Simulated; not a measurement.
# Calculations on BH₃OClF

**1. Relaxation**

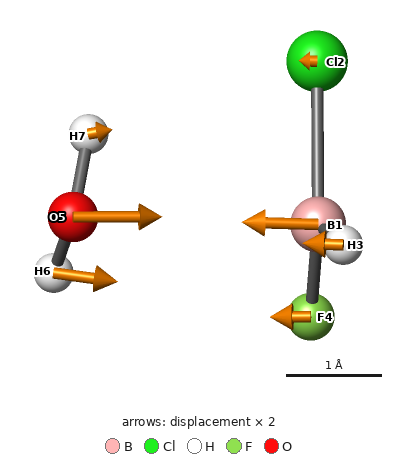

This is a relaxation of BH3OClF. The starting structure is drawn; orange arrows show the displacements, magnified 2 times. The two geometries are superimposed by the best rigid fit.

The picture is a ball-and-stick view, seen at a tilt.

The run was meant to prepare an end point of a later path (reaction) calculation, from a guessed geometry; whether the relaxed structure still is that end point isn't judged here.

All numbers below come from an electronic-structure code, RKS PBE-D4/def2-SVP. Set-up: no spin polarisation; force threshold 0.03 eV/Å; at most 50 steps.

### Describe the change and its energy.

The atom that moves furthest after the best rigid fit is O5 (0.47 Å). By element the largest moves are O 0.47 Å, B 0.40 Å, H 0.34 Å, F 0.22 Å, Cl 0.10 Å. Near-neighbour distances that change, for instance: B1–O5 2.598 → 1.721 Å, B1–F4 1.324 → 1.369 Å, B1–Cl2 1.831 → 1.855 Å, B1–H3 1.206 → 1.215 Å. New bonds form, among them: B1–O5 (2.60 → 1.72 Å). Bond angles that change, for instance: Cl2–B1–H3 120.1° → 115.5°, H3–B1–F4 122.1° → 118.0°, Cl2–B1–F4 117.0° → 113.9°. Over 6 accepted moves (8 points after the start) the energy falls by 8.03 kcal/mol. The largest force component goes from 0.88 to 0.02 eV/Å. The line search rejected the trial steps at points 4, 6 of the run, counted from 0. Cost: 20 s on 1 thread of Arm Neoverse V2 (shared host), peak memory 0.15 GiB.

Limits of the set-up: the start holds two separate molecules, 2.6 Å apart at their closest, whose relative position is a soft coordinate.

**2. Relaxation**

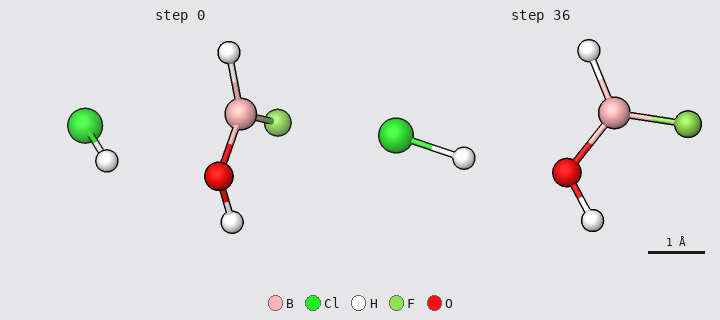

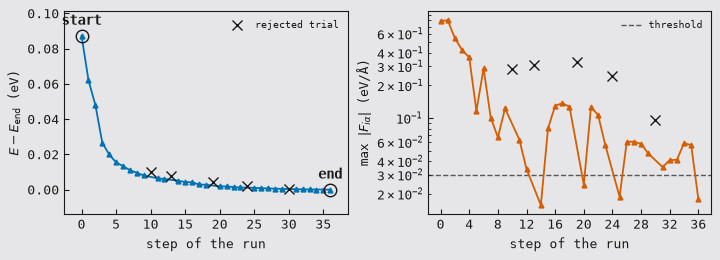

First and last geometry of a relaxation of BH3OClF, with the history of the run. A ball-and-stick model, seen at a tilt.

The run was meant to prepare an end point of a later path (reaction) calculation, from a guessed geometry; whether the relaxed structure still is that end point isn't judged here.

The calculation used RKS PBE-D4/def2-SVP.

Input file:
```yaml
crystal:
  periodic: [false, false, false]
  atoms:
    - { symbol: B, position_ang: [0.058323, -0.425779, -0.402302] }
    - { symbol: Cl, position_ang: [-0.163086, 0.07605, 2.613539] }
    - { symbol: H, position_ang: [1.065233, 0.235484, -0.510984] }
    - { symbol: F, position_ang: [-1.142174, 0.086825, -0.692161] }
    - { symbol: O, position_ang: [0.169407, -1.760082, -0.038972] }
    - { symbol: H, position_ang: [-0.710856, -2.180803, 0.004158] }
    - { symbol: H, position_ang: [0.260053, -1.061295, 2.052422] }
basis:
  gaussian: { orbitals: def2-SVP }
hamiltonian:
  xc: pbe
  dispersion: d4
relax:
  f_tol: 0.03
  max_steps: 50
output:
  orbitals: {}
```

Launched with:
```bash
dft run input.yaml --threads 1 --pin off --max-ram 2048MiB --backend cpu --events-out ev --progress --plain --runs-dir out
```

### Did the run converge, and what did it change?

It converged. The energy falls by 0.087 eV in 31 accepted moves (36 points after the start). The largest force component goes from 0.79 to 0.018 eV/Å. The line search rejected the trial steps at points 10, 13, 19, 24, 30 of the run, counted from 0. The forces were under the threshold at step 14 (counted from 0), but the run went on from there. The atom that moves furthest after the best rigid fit is F4 (1.49 Å). Largest moves by element: F 1.49 Å, Cl 1.10 Å, O 0.78 Å, H 0.64 Å, B 0.25 Å. Some distances before and after: Cl2–H7 1.337 → 1.310 Å, B1–O5 1.387 → 1.364 Å. Bond angles that change, for instance: B1–O5–H6 110.7° → 113.5°.

| step | E − E(0), eV | largest force component, eV/Å | note |
| --- | --- | --- | --- |
| 0 | 0.0000 | 0.7911 |  |
| 1 | -0.0252 | 0.7976 |  |
| 2 | -0.0393 | 0.5454 |  |
| 3 | -0.0607 | 0.4250 |  |
| 4 | -0.0673 | 0.3627 |  |
| 5 | -0.0719 | 0.1165 |  |
| 6 | -0.0739 | 0.2871 |  |
| 7 | -0.0763 | 0.1011 |  |
| 8 | -0.0778 | 0.0663 |  |
| 9 | -0.0793 | 0.1229 |  |
| 10 | -0.0775 | 0.2839 | rejected |
| 11 | -0.0809 | 0.0632 |  |
| 13 | -0.0794 | 0.3101 | rejected |
| 14 | -0.0823 | 0.0157 |  |
| 15 | -0.0830 | 0.0803 |  |
| 17 | -0.0844 | 0.1370 |  |
| 18 | -0.0845 | 0.1275 |  |
| 20 | -0.0854 | 0.0243 |  |
| 21 | -0.0855 | 0.1267 |  |
| 22 | -0.0858 | 0.1065 |  |
| 24 | -0.0851 | 0.2458 | rejected |
| 25 | -0.0863 | 0.0188 |  |
| 26 | -0.0865 | 0.0605 |  |
| 28 | -0.0867 | 0.0578 |  |
| 29 | -0.0869 | 0.0471 |  |
| 31 | -0.0870 | 0.0353 |  |
| 32 | -0.0871 | 0.0409 |  |
| 33 | -0.0872 | 0.0412 |  |
| 35 | -0.0873 | 0.0562 |  |
| 36 | -0.0873 | 0.0179 |  |

Limits of the set-up: the start holds two separate molecules, 2.2 Å apart at their closest, whose relative position is a soft coordinate.

**3. Path**

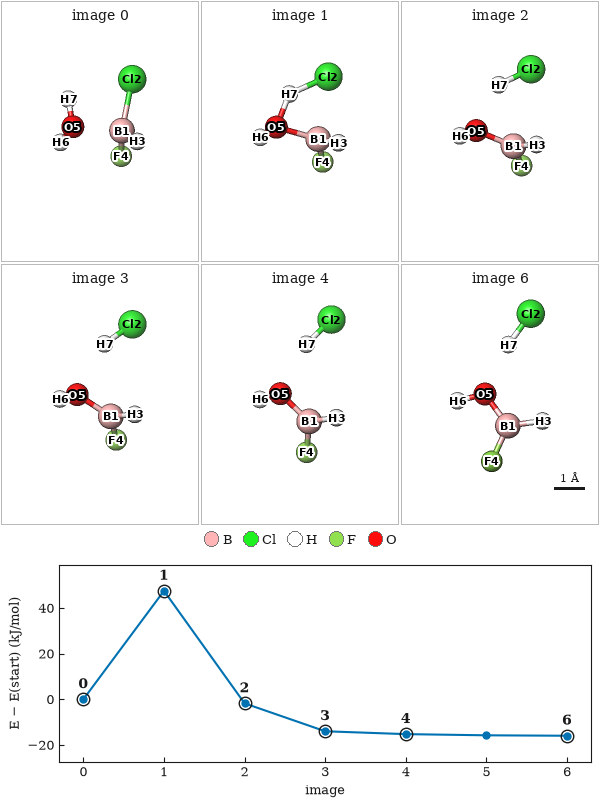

A nudged-elastic-band calculation for BH₃OClF. Images are numbered from 0 (start) to 6 (end). A ball-and-stick model, seen face on.

Method: RKS PBE-D4/def2-SVP.

Input file:
```yaml
crystal:
  periodic: [false, false, false]
  atoms:
    - { symbol: B, position_ang: [0.05418, -0.080521, 0.148868] }
    - { symbol: Cl, position_ang: [-0.068938, 0.532935, 1.895108] }
    - { symbol: H, position_ang: [1.074283, 0.217499, -0.43904] }
    - { symbol: F, position_ang: [-1.125307, -0.025149, -0.543935] }
    - { symbol: O, position_ang: [0.185336, -1.770647, 0.448242] }
    - { symbol: H, position_ang: [-0.656347, -2.127215, 0.086872] }
    - { symbol: H, position_ang: [0.073692, -1.776501, 1.429585] }
basis:
  gaussian: { orbitals: def2-SVP }
hamiltonian:
  xc: pbe
  dispersion: d4
neb:
  order_check: false
  images: 5
  f_tol: 0.05
  max_iterations: 60
  final_atoms:
    - { symbol: B, position_ang: [-0.1234643, -0.37325464, -0.61683639] }
    - { symbol: Cl, position_ang: [0.69264347, -0.42165631, 3.26405259] }
    - { symbol: H, position_ang: [0.50986593, 0.62894188, -0.37797617] }
    - { symbol: F, position_ang: [-0.64062026, -0.5912496, -1.82956492] }
    - { symbol: O, position_ang: [-0.31271072, -1.29538196, 0.36971947] }
    - { symbol: H, position_ang: [-0.83956001, -2.06821265, 0.0848754] }
    - { symbol: H, position_ang: [0.25074489, -0.90878572, 2.13143002] }
  initial_path:
    images:
      - { positions_ang: [[0.05418, -0.080521, 0.148868], [-0.068938, 0.532935, 1.895108], [1.074283, 0.217499, -0.43904], [-1.125307, -0.025149, -0.543935], [0.185336, -1.770647, 0.448242], [-0.656347, -2.127215, 0.086872], [0.073692, -1.776501, 1.429585]] }
      - { positions_ang: [[0.03689083, -0.05439758, 0.09817932], [-0.04672267, 0.35800265, 1.9989964], [1.06087131, 0.14268722, -0.49137129], [-1.13000724, -0.01776186, -0.58448384], [0.1467247, -1.72075122, 0.48005648], [-0.59651831, -2.15392734, 0.03427102], [0.06566038, -1.58345089, 1.49005191]] }
      - { positions_ang: [[0.01960166, -0.02827415, 0.04749063], [-0.02450733, 0.18307031, 2.1028848], [1.04745962, 0.06787545, -0.54370259], [-1.13470748, -0.01037471, -0.62503268], [0.1081134, -1.67085544, 0.51187096], [-0.53668962, -2.18063968, -0.01832995], [0.05762875, -1.39040077, 1.55051882]] }
      - { positions_ang: [[0.00231249, -0.00215073, -0.00319805], [-0.002292, 0.00813796, 2.2067732], [1.03404793, -0.00693633, -0.59603388], [-1.13940773, -0.00298757, -0.66558152], [0.0695021, -1.62095965, 0.54368544], [-0.47686092, -2.20735202, -0.07093093], [0.04959713, -1.19735066, 1.61098574]] }
      - { positions_ang: [[-0.03961311, -0.12585203, -0.20774416], [0.22935316, -0.1351268, 2.55919967], [0.8593206, 0.20502307, -0.52334798], [-0.97314524, -0.19907491, -1.05357599], [-0.05790217, -1.51243376, 0.48569678], [-0.59776062, -2.16097223, -0.01899549], [0.11664638, -1.10116235, 1.78446716]] }
      - { positions_ang: [[-0.0815387, -0.24955334, -0.41229028], [0.46099831, -0.27839155, 2.91162613], [0.68459326, 0.41698247, -0.45066207], [-0.80688275, -0.39516225, -1.44157045], [-0.18530645, -1.40390786, 0.42770813], [-0.71866032, -2.11459244, 0.03293996], [0.18369564, -1.00497403, 1.95794859]] }
      - { positions_ang: [[-0.1234643, -0.37325464, -0.61683639], [0.69264347, -0.42165631, 3.26405259], [0.50986593, 0.62894188, -0.37797617], [-0.64062026, -0.5912496, -1.82956492], [-0.31271072, -1.29538196, 0.36971947], [-0.83956001, -2.06821265, 0.0848754], [0.25074489, -0.90878572, 2.13143002]] }
```

Command:
```bash
dft run input.yaml --threads 1 --pin off --max-ram 2048MiB --backend cpu --events-out ev --progress --plain --runs-dir out
```

Q: Describe the mechanism and the energy profile.

A: The highest point, image 1, lies 47.5 kJ/mol above the start and 63.5 kJ/mol above the end; the end is at −16.0 kJ/mol relative to the start. Breaking: B1–Cl2 (1.85 → 2.24 at the top → 3.97 Å), O5–H7 (0.99 → 1.27 at the top → 1.89 Å). Forming: B1–O5 (1.72 → 1.50 at the top → 1.36 Å), Cl2–H7 (2.36 → 1.54 at the top → 1.31 Å). The band converged in 16 iterations. The largest component of the band force went from 7.7 to 0.035 eV/Å. The climbing image converged on the top of the path. Its vibrational analysis gives one imaginary mode (805i cm⁻¹), as a transition state must have.
